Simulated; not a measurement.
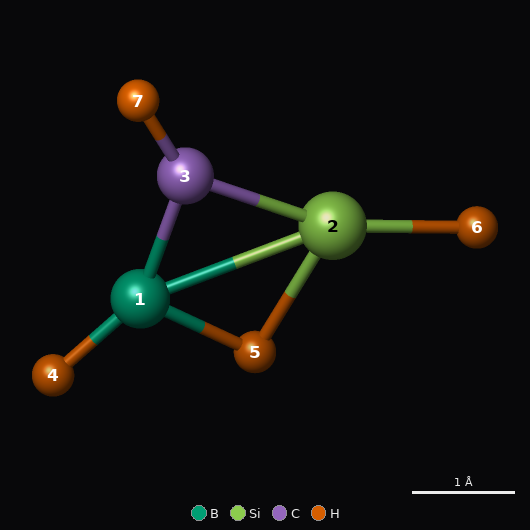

Atoms carry their numbers in the input. The species has charge +1 and is a spin singlet. Computed geometry: PBE0-D4/def2-TZVP optimisation. No frequency run is at hand to confirm it as a minimum.

Which bond is the longest?

B1–Si2, 2.027 Å.

What is the dihedral angle C3–B1–H5–Si2?

0° in size, that is syn (eclipsed).

Time and hardware: the PBE0-D4/def2-TZVP run behind this (7 atoms in its input) took 12 s (wall time) on 2 threads of Arm Neoverse V2. The host was shared, so the time is rough. The program was a development build.
